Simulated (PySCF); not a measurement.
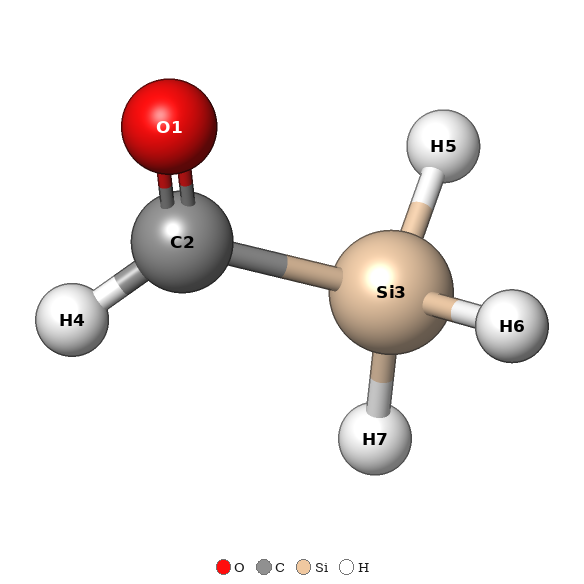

Atoms carry their numbers in the input. The geometry was computed by an optimisation with PBE0-D4/def2-TZVP. No frequency run is at hand to confirm it as a minimum.

**How are the neighbours of atom 3 arranged?**

Si3 has 4 neighbours (C2 at 1.93, H5 at 1.48, H6 at 1.48, H7 at 1.49 Å); the arrangement is tetrahedral.

**What is the geometry at C2?**

C2 has 3 neighbours (O1 at 1.20, Si3 at 1.93, H4 at 1.12 Å); the arrangement is trigonal planar.

Timing: the PBE0-D4/def2-TZVP relaxation behind this (7 atoms in its input) needed 33 s (wall time) on 2 threads of Intel Xeon Platinum 8488C. The host was shared with other jobs, which can slow a run.
